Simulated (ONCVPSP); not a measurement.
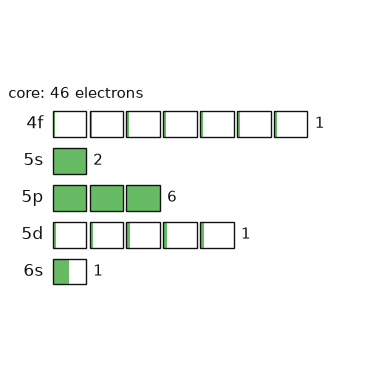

*The valence shells of the reference configuration: a box for each of the 2l + 1 orbitals, shaded by the share of the shell that is filled, with the electron count at the right.*

# Run report: Ce, pseudopotential generation

- system: cerium (Ce, Z = 58), core [Kr] 4d10, reference valence 4f1 5s2 5p6 5d1 6s1 (an ion of charge +1), valence charge 12.
- method: ONCV potential, PW91, scalar-relativistic, made with ONCVPSP 4.0.1

### Output (extracts)
```
ONCVPSP  (Optimized Norm-Conservinng Vanderbilt PSeudopotential)
scalar-relativistic version 4.0.1

#   n    l    f        energy (Ha)
    1    0    2.00    -1.4803176E+03
    2    0    2.00    -2.3720688E+02
    2    1    6.00    -2.1247244E+02
    3    0    2.00    -5.1248933E+01
    3    1    6.00    -4.3383369E+01
    3    2   10.00    -3.2208447E+01
    4    0    2.00    -1.0543131E+01
    4    1    6.00    -7.9754326E+00
    4    2   10.00    -4.2801460E+00
    4    3    1.00    -4.1758698E-01
    5    0    2.00    -1.7110849E+00
    5    1    6.00    -1.0717056E+00
    5    2    1.00    -3.1629367E-01
    6    0    1.00    -3.1340903E-01

Reference configufation results
  iterations    28
  all-electron total energy (Ha)   -8.86135863D+03

Begin loop to  construct optimized pseudo wave functions
and semi-local pseudopoentials for all angular momenta

Calculating optimized projector #   1

 for l=   0

    Fraction of norm inside rc  0.939907
    Optimizing pswf for qcut=   5.30 a_B^-1,  ecut=  14.07 Ha
    Residual kinetic energy error=  1.06D-06 Ha

    Energy error per electron        Cutoff
         Ha          eV             Ha
         0.01000     0.27211        6.73
         0.00100     0.02721        9.23
         0.00010     0.00272       11.01
         0.00001     0.00027       12.62

Calculating optimized projector #   2

 for l=   0

    Fraction of norm inside rc  0.078606
    Optimizing pswf for qcut=   5.30 a_B^-1,  ecut=  14.07 Ha
    Residual kinetic energy error=  9.77D-07 Ha

    Energy error per electron        Cutoff
         Ha          eV             Ha
         0.01000     0.27211        5.37
         0.00100     0.02721        8.67
         0.00010     0.00272       10.81
         0.00001     0.00027       12.61

Calculating optimized projector #   1

 for l=   1

    Fraction of norm inside rc  0.888410
    Optimizing pswf for qcut=   7.00 a_B^-1,  ecut=  24.51 Ha
    Residual kinetic energy error=  8.69D-09 Ha

    Energy error per electron        Cutoff
         Ha          eV             Ha
         0.01000     0.27211        6.32
         0.00100     0.02721       11.78
         0.00010     0.00272       15.06
         0.00001     0.00027       17.62

   Wellstate for l =  2  n =  7
     eigenvalue =   0.3837
     asymptotic potential =   0.8837
     half-point radius =  8.1231

Calculating optimized projector #   1

 for l=   2

    Fraction of norm inside rc  0.871297
    Optimizing pswf for qcut=   4.20 a_B^-1,  ecut=   8.80 Ha
    Residual kinetic energy error=  3.14D-08 Ha

    Energy error per electron        Cutoff
         Ha          eV             Ha
         0.01000     0.27211        3.93
         0.00100     0.02721        5.20
         0.00010     0.00272        6.29
         0.00001     0.00027        7.07

Calculating optimized projector #   2

 for l=   2

    Fraction of norm inside rc  0.238477
    Optimizing pswf for qcut=   4.20 a_B^-1,  ecut=   8.80 Ha
    Residual kinetic energy error=  2.02D-07 Ha

    Energy error per electron        Cutoff
         Ha          eV             Ha
         0.01000     0.27211        4.15
         0.00100     0.02721        5.58
         0.00010     0.00272        6.68
         0.00001     0.00027        7.65

   Wellstate for l =  3  n =  6
     eigenvalue =   3.5824
     asymptotic potential =   4.0824
     half-point radius =  2.4860

   Wellstate for l =  3  n =  7
     eigenvalue =   7.5824
     asymptotic potential =   8.0824
     half-point radius =  2.3041

Calculating optimized projector #   1

 for l=   3

    Fraction of norm inside rc  0.459886
    Optimizing pswf for qcut=  13.39 a_B^-1,  ecut=  89.59 Ha
    Residual kinetic energy error=  1.76D-02 Ha

    Energy error per electron        Cutoff
         Ha          eV             Ha
         0.01000     0.27211      100.71
         0.00100     0.02721      233.89
         0.00010     0.00272      274.20
         0.00001     0.00027      428.40

Calculating optimized projector #   2

 for l=   3

    Fraction of norm inside rc  0.055480
    Optimizing pswf for qcut=  13.39 a_B^-1,  ecut=  89.59 Ha
    Residual kinetic energy error=  1.18D-02 Ha

    Energy error per electron        Cutoff
         Ha          eV             Ha
         0.01000     0.27211       91.20
         0.00100     0.02721      150.15
         0.00010     0.00272      253.33
         0.00001     0.00027      289.11

Calculating optimized projector #   3

 for l=   3

    Fraction of norm inside rc  0.036410
    Optimizing pswf for qcut=  13.39 a_B^-1,  ecut=  89.59 Ha
    Residual kinetic energy error=  2.77D-02 Ha

    Energy error per electron        Cutoff
         Ha          eV             Ha
         0.01000     0.27211       99.75
         0.00100     0.02721      235.19
         0.00010     0.00272      397.58
         0.00001     0.00027      439.79

Construct Vanderbilt / Kleinmman-Bylander projectors

B matrix Hermiticity error, ll=   0
   1   2    1.0900E-04

  Orthonormal projector coefficients  1.8232E+01  9.4244E-01

B matrix Hermiticity error, ll=   2
   1   2   -2.8100E-05

  Orthonormal projector coefficients  4.4769E+00 -7.5408E-01

B matrix Hermiticity error, ll=   3
   1   2   -6.6277E-04
   1   3    1.0206E-03
   2   3    2.6637E-04

  Orthonormal projector coefficients -2.0314E+02 -1.8660E+01 -8.6758E+00

Pseudoatom total energy  -38.515569

Diagnostic tests using Vanderbilt-Kleinman-Bylander pseudopotentials
  1 or more projectors used as specified by nproj input data

   l    rcore       rmatch      e in        delta e   norm test  slope test

   0   2.3611069   2.4327953  -1.7110849   0.0000039   1.0001070   1.0001052
   0   2.3611069   2.4327953  -0.3134090   0.0000025   1.0000322   1.0000193

   1   2.5066602   2.5827678  -1.0717056  -0.0000008   0.9999977   1.0000010

   2   3.9731959   4.0938307  -0.3162937  -0.0000002   1.0000317   1.0000345
   2   3.9731959   4.0938307   0.3837063   0.0000028   1.0000456   1.0000456

   3   0.9012406   0.9286042  -0.4175870   0.0000359   1.0002025   0.9996178
   3   0.9012406   0.9286042   3.5824130  -0.0003969   1.0007274   1.0007274
   3   0.9012406   0.9286042   7.5824130   0.0005208   1.0006441   1.0006441

 Testing for bound ghosts
   n   l    E NL Schr. Eq   E Basis Diag.   E Cutoff

       0                      -20.615869     34.15  WARNING - GHOST(-)
   1   0       -1.711081       -1.711066     34.15
   2   0       -0.313407       -0.297621     34.15

       1                      -10.909317     35.62  WARNING - GHOST(-)
   2   1       -1.071706       -1.071699     35.62

       2                       -3.269517     28.14  WARNING - GHOST(-)
   3   2       -0.316294       -0.316281     28.14

   4   3       -0.417551       -0.373604    477.42

 Testing for highly-localized positive-energy ghosts
       l    <radius>/rc     E Basis Diag.   E Cutoff

       0        0.664399        2.388435     34.15  WARNING - GHOST(+)

       3        0.429639        6.578604    477.42  WARNING - GHOST(+)

       3        0.684775      241.445194    477.42  WARNING - GHOST(+)

Test configuration 0

   n   l     f        eae           eps        diff
   1   0  2.0000-1480.31759232
   2   0  2.0000 -237.20688322
   2   1  6.0000 -212.47243752
   3   0  2.0000  -51.24893313
   3   1  6.0000  -43.38336946
   3   2 10.0000  -32.20844660
   4   0  2.0000  -10.54313085
   4   1  6.0000   -7.97543265
   4   2 10.0000   -4.28014598
   4   3  1.0000   -0.41758698   -0.41755104    3.59D-05
   5   0  2.0000   -1.71108488   -1.71108094    3.94D-06
   5   1  6.0000   -1.07170565   -1.07170647   -8.25D-07
   5   2  1.0000   -0.31629367   -0.31629387   -1.98D-07
   6   0  1.0000   -0.31340903   -0.31340654    2.49D-06

    Total energies and differences
      AE_ref= -8.86135863D+03  AE_tst= -8.86135863D+03  dif=  0.00D+00
      PS_ref= -3.85155695D+01  PS_tst= -3.85155695D+01  dif=  2.13D-13
      PSP excitation error= -2.13D-13

Test configuration 1

   n   l     f        eae           eps        diff
   1   0  2.0000-1480.09806213
   2   0  2.0000 -236.98826423
   2   1  6.0000 -212.25376977
   3   0  2.0000  -51.03047034
   3   1  6.0000  -43.16490295
   3   2 10.0000  -31.98999828
   4   0  2.0000  -10.32480854
   4   1  6.0000   -7.75714055
   4   2 10.0000   -4.06195768
   4   3  1.0000   -0.20008550   -0.19891834    1.17D-03
   5   0  2.0000   -1.49353923   -1.49306483    4.74D-04
   5   1  6.0000   -0.85473541   -0.85457091    1.65D-04
   5   2  1.0000   -0.11374044   -0.11378902   -4.86D-05
   6   0  2.0000   -0.13902721   -0.13900368    2.35D-05

    Total energies and differences
      AE_ref= -8.86135863D+03  AE_tst= -8.86158326D+03  dif= -2.25D-01
      PS_ref= -3.85155695D+01  PS_tst= -3.87402251D+01  dif= -2.25D-01
      PSP excitation error=  2.38D-05

Test configuration 2

   n   l     f        eae           eps        diff
   1   0  2.0000-1480.57558983
   2   0  2.0000 -237.46363351
   2   1  6.0000 -212.72925248
   3   0  2.0000  -51.50526616
   3   1  6.0000  -43.63970858
   3   2 10.0000  -32.46479456
   4   0  2.0000  -10.79903416
   4   1  6.0000   -8.23127130
   4   2 10.0000   -4.53579880
   4   3  1.0000   -0.67158759   -0.67312221   -1.53D-03
   5   0  2.0000   -1.96459699   -1.96527413   -6.77D-04
   5   1  6.0000   -1.32297934   -1.32323489   -2.56D-04
   5   2  1.0000   -0.54774069   -0.54756319    1.77D-04

    Total energies and differences
      AE_ref= -8.86135863D+03  AE_tst= -8.86095045D+03  dif=  4.08D-01
      PS_ref= -3.85155695D+01  PS_tst= -3.81072332D+01  dif=  4.08D-01
      PSP excitation error= -1.56D-04

Test configuration 3

   n   l     f        eae           eps        diff
   1   0  2.0000-1480.96980283
   2   0  2.0000 -237.86118587
   2   1  6.0000 -213.12669340
   3   0  2.0000  -51.89975209
   3   1  6.0000  -44.03421340
   3   2 10.0000  -32.85992167
   4   0  2.0000  -11.19056146
   4   1  6.0000   -8.62264877
   4   2 10.0000   -4.92700398
   4   3  1.0000   -1.05632539   -1.04917255    7.15D-03
   5   0  2.0000   -2.34296037   -2.33908239    3.88D-03
   5   1  6.0000   -1.69006681   -1.68716416    2.90D-03

    Total energies and differences
      AE_ref= -8.86135863D+03  AE_tst= -8.86024305D+03  dif=  1.12D+00
      PS_ref= -3.85155695D+01  PS_tst= -3.74013611D+01  dif=  1.11D+00
      PSP excitation error=  1.37D-03

Test configuration 4

psatom: WARNING lschvkbb convergence error n,l,iter=   3   1   2
ea(ii),et,emin,emax -2.265796E-01 -2.492375E-01 -2.492375E-01 -2.492375E-01
run_config: WARNING for fully non-local PS atom, stg. 2
 WARNING no output for configuration 5
```

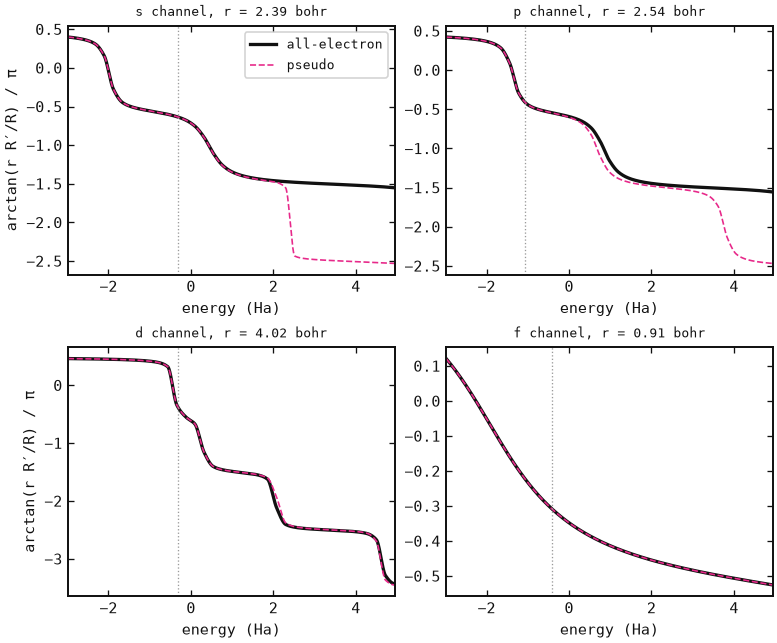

*Unwrapped phase arctan(r R′/R) in units of π against energy, all-electron (solid) and pseudo (dashed); the pseudo phase is matched to the all-electron one at the reference energy. Here R(r) is the radial function. A near-vertical step is a level narrower than the spacing of the points behind the curves. The dotted line marks the reference energy of the channel.*

- Range over which the phases agree within 0.05 rad: s: up to about 2.0 Ha; p: up to about 0.2 Ha; d: up to about 1.8 Ha; f: over the whole range drawn.
- Ghost states: Going away from the reference energies, the phases part by more than π/2 in: s at about 2.4 Ha (above its reference energy, pseudo phase lower, at the flagged ghost); p at about 3.8 Ha (above its reference energy, pseudo phase lower). Such a step is either a state that only one of the two atoms has or an ordinary level shifted in energy. The separate test gives: GHOST(-) flagged for s at -561.0 eV, p at -296.9 eV, d at -89.0 eV; GHOST(+) flagged for s at 65.0 eV, f at 179.0 eV (flags above 300 eV left out). The bound ghosts lie below the range of the plot.
- First channel to depart above its reference energy: the p channel: its phase error passes 0.05 rad 1.2 Ha above its reference energy, against 2.1 Ha for d.

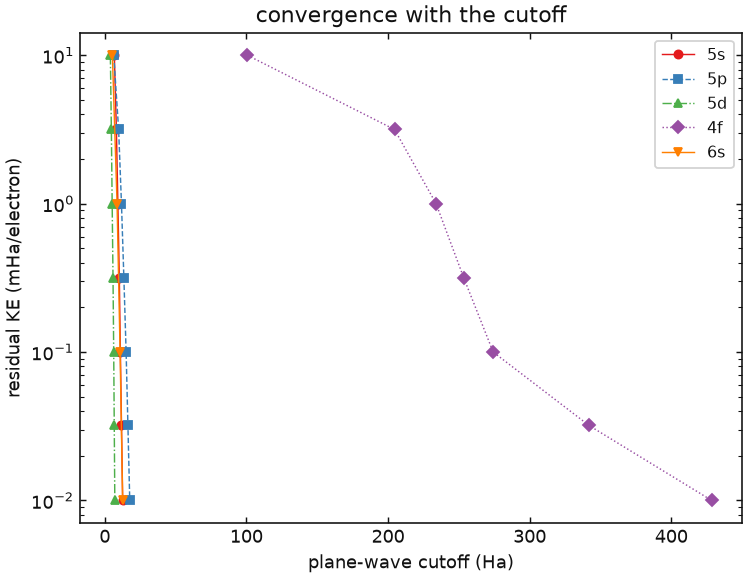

*Residual kinetic energy of the pseudo-waves (the first of each channel, and further valence shells) beyond the plane-wave cutoff, as the generator prints it.*

- Cutoffs for the occupied states: 234 Ha for 1 mHa and 274 Ha for 0.1 mHa per electron. The first is set by 4f.
- Hardest wave at 1 mHa per electron: 4f, with rc = 0.90 bohr and qcut = 13.4 1/bohr. The optimisation minimises, but can't always remove, the kinetic energy above qcut²/2 = 89.8 Ha, and a larger rc would as a rule soften the wave at some cost in transferability.
- Cutoffs for 1 mHa per electron: 4f: 234 Ha; 5p: 12 Ha; 5s: 9.2 Ha; 6s: 8.7 Ha; 5d: 5.2 Ha. The potential isn't sound: its ghost test gives GHOST(-) flagged for s at -561.0 eV, p at -296.9 eV, d at -89.0 eV; GHOST(+) flagged for s at 65.0 eV, f at 179.0 eV (flags above 300 eV left out).

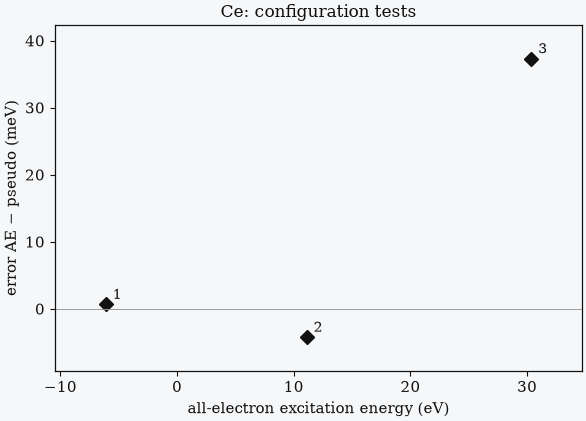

*Errors, all-electron minus pseudo, of the energies of valence configurations relative to the unpolarised reference 4f1 5s2 5p6 5d1 6s1. Points: 1 = 4f1 5s2 5p6 5d1 6s2; 2 = 4f1 5s2 5p6 5d1 6s0; 3 = 4f1 5s2 5p6 5d0 6s0. Not all tests gave a result: 1 of 4 tests not solved.*

- Worst configuration: 4f1 5s2 5p6 5d0 6s0 (charge +3): the error is +37 meV on an all-electron energy of +30.36 eV relative to the reference, or 0.12 %.
- Errors in meV: 4f1 5s2 5p6 5d1 6s2: +0.6; 4f1 5s2 5p6 5d1 6s0: -4.2; 4f1 5s2 5p6 5d0 6s0: +37.

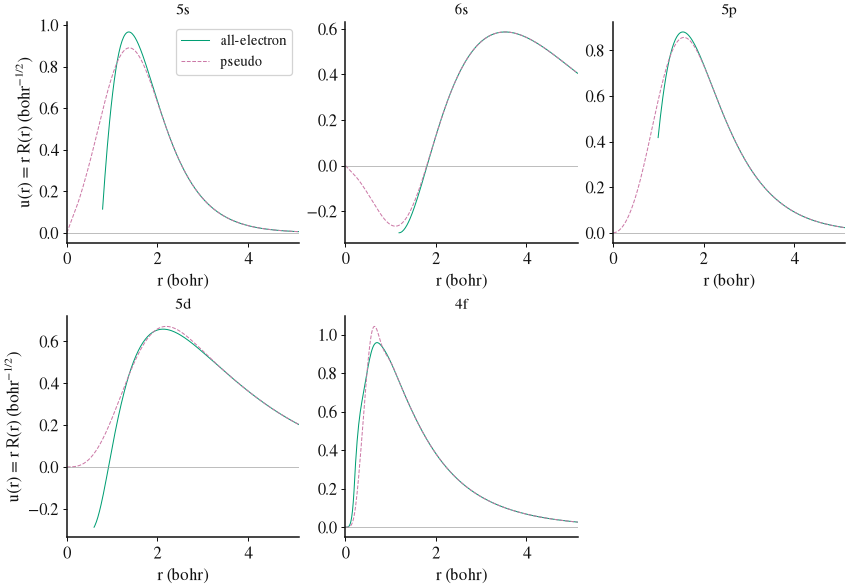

*Partial waves u(r) = r R(r), all-electron (solid) and pseudo (dashed). The innermost oscillations of some all-electron curves aren't drawn. Reference configuration 4f1 5s2 5p6 5d1 6s1.*

- Matching radii: 5s at 2.35 bohr; 6s at 2.35 bohr; 5p at 2.50 bohr; 5d at 3.95 bohr; 4f at 0.90 bohr. The curves merge smoothly, so the plot gives these only roughly.
- Nodes of the pseudo-waves: 5s has no node; 6s has a node at about 1.8 bohr; 5p has no node; 5d has no node; 4f has no node. A node in 6s is expected, since a lower shell of the same l is also in the valence and the two must stay orthogonal.
- Cutoffs needed: 234 Ha (loose) and 274 Ha (tight), as the cutoffs at which the residual kinetic energy of the hardest occupied pseudo-wave falls to 1 and 0.1 mHa per electron.

### The input
```
# ATOM AND REFERENCE CONFIGURATION
# atsym  z   nc   nv     iexc    psfile
  Ce 58.00    9    5  -109134      upf
#
#   n    l    f
    1    0    2.00
    2    0    2.00
    2    1    6.00
    3    0    2.00
    3    1    6.00
    3    2   10.00
    4    0    2.00
    4    1    6.00
    4    2   10.00
    4    3    1.00
    5    0    2.00
    5    1    6.00
    5    2    1.00
    6    0    1.00
#
# PSEUDOPOTENTIAL AND OPTIMIZATION
# lmax
    3
#
#   l,   rc,      ep,       ncon, nbas, qcut
    0    2.35    0.00    3    7    5.30
    1    2.50    0.00    4    8    7.00
    2    3.95    0.00    4    9    4.20
    3    0.90    0.00    4    7   13.40
#
# LOCAL POTENTIAL
# lloc, lpopt,  rc(5),   dvloc0
    4    5    0.75    0.00
#
# VANDERBILT-KLEINMAN-BYLANDER PROJECTORs
# l, nproj, debl
    0    2    2.90
    1    1    3.80
    2    2    0.70
    3    3    4.00
#
# MODEL CORE CHARGE
# icmod, fcfact, rcfact
    0    0.00    0.00
#
# LOG DERIVATIVE ANALYSIS
# epsh1, epsh2, depsh
   -3.00    5.00    0.02
#
# OUTPUT GRID
# rlmax, drl
    6.00    0.01
#
# TEST CONFIGURATIONS
# ncnf
    4
# nvcnf
#   n    l    f
    5
    4    3    1.00
    5    0    2.00
    5    1    6.00
    5    2    1.00
    6    0    2.00
#
    5
    4    3    1.00
    5    0    2.00
    5    1    6.00
    5    2    1.00
    6    0    0.00
#
    5
    4    3    1.00
    5    0    2.00
    5    1    6.00
    5    2    0.00
    6    0    0.00
#
    6
    4    3    1.00
    5    0    2.00
    5    1    6.00
    5    2    0.00
    6    0    2.00
    6    1    1.00
#
```

Run as:
```bash
oncvpsp.x < Ce.dat > Ce.out
```

### Results in brief

- outcome: generated, with a ghost state
- cutoffs needed: 234 Ha and 274 Ha (the cutoffs at which the residual kinetic energy of the hardest occupied pseudo-wave falls to 1 and 0.1 mHa per electron)
- ghost test: GHOST(-) flagged for s at -561.0 eV, p at -296.9 eV, d at -89.0 eV; GHOST(+) flagged for s at 65.0 eV, f at 179.0 eV (flags above 300 eV left out)
- configuration tests: 1 of 4 tests not solved
- largest excitation error among the tests solved: +37 meV (all-electron minus pseudo) for 4f1 5s2 5p6 5d0 6s0
- clearest signs, in the scattering phases, of states that the all-electron atom lacks: s near 2.4 Ha
- range over which the phases arctan(r R′/R) at the test radius agree within 0.05 rad (a looser test near the poles than one of phase shifts): s: up to about 2.0 Ha; p: up to about 0.2 Ha; d: up to about 1.8 Ha; f: over the whole range computed
- hardware: 1 CPU thread, shared host
- wall time: 6.5 s

### Remarks

The potential has a bound ghost state, so it can't be used as it stands. The scattering phases part by more than π/2 and stay apart in p from about 3.8 Ha: a level there is either far displaced or one that only the pseudo-atom has. Warnings of the program, in the generation or the tests: psatom: WARNING lschvkbb convergence error n,l,iter= 3 1 2.
